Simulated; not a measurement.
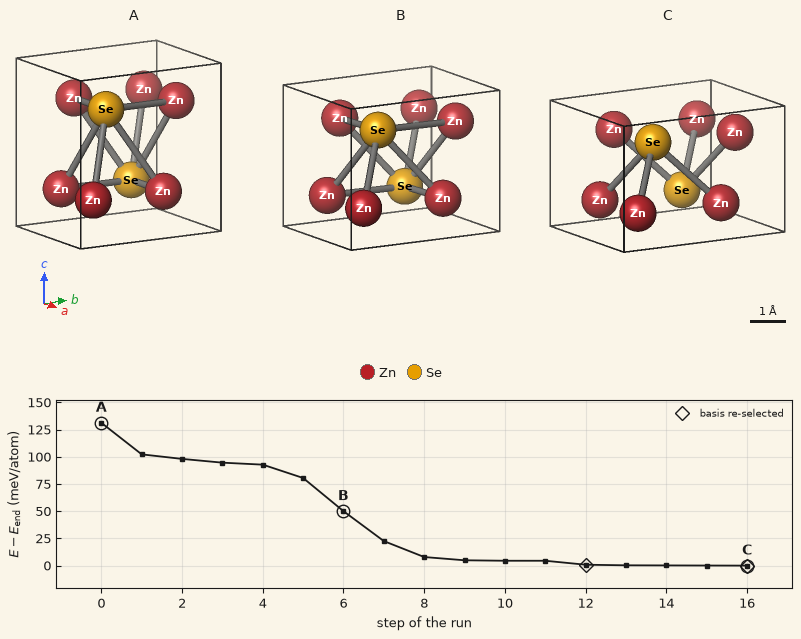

Frames of a relaxation of crystalline Zn$_{3}$Se (a generated structure, set up in P6_3/mmc), marked on the history of the run. Style: ball-and-stick. Shown: the cell of the calculation, slightly off an axis.

The calculation used DFT PBE, scalar-relativistic, plane waves, PAW. (plane-wave cutoff 420 eV; k-point mesh 6 × 6 × 8; occupations gaussian; smearing width 0.1 eV; no spin polarisation; cell and atoms relaxed; force threshold 0.01 eV/Å; at most 80 steps)

What happens along the run?

Over 14 accepted moves (16 points after the start) the energy falls by 131 meV per atom. The largest force component goes from 0.25 to 0.00015 eV/Å. The pressure goes from −3.56 to 0.00 GPa. At 2 points the geometry stayed and the basis and grid were re-selected for the new cell (energy shift of 3.7 meV per atom at most each time). The largest moves relative to the cell, 0.069 Å, are those of Zn atoms. Se stays in place. The volume changes by −1.7 %, with a = b 6.063 → 6.945 Å (+14.5 %), c 4.894 → 3.668 Å (−25.1 %). Near-neighbour distances that change, for instance: Se–Zn 3.032 → 3.473 Å, Se–Zn 3.007 → 2.765 Å. Among the angles between lasting bonds that change: Zn–Se–Zn 109.0° → 83.1°, Se–Zn–Se 109.0° → 83.1°, Zn–Se–Zn 60.4° → 80.8°. The space group stays P6_3/mmc (No. 194). Energy changes below include the shifts from bases selected anew. From step 0 to 6: Zn atoms move most (0.13 Å), volume −6.3 %, energy −81.2 meV per atom. From step 6 to 16: Zn atoms move most (0.07 Å), volume +4.9 %, energy −50.0 meV per atom.

Limits of the set-up: without a dispersion correction the spacing of layers or molecules that only dispersion holds together is unreliable.

Timing: the PBE cell relaxation behind this (8 atoms in its input) took 7.5 min on one thread of Arm Neoverse V2, with a peak memory of 0.59 GiB. Command: `dft run input.yaml --threads 1 --pin off --max-ram 2560MiB --backend cpu --events-out ev --progress --plain --runs-dir out`. The host was shared, and the program was a development build.
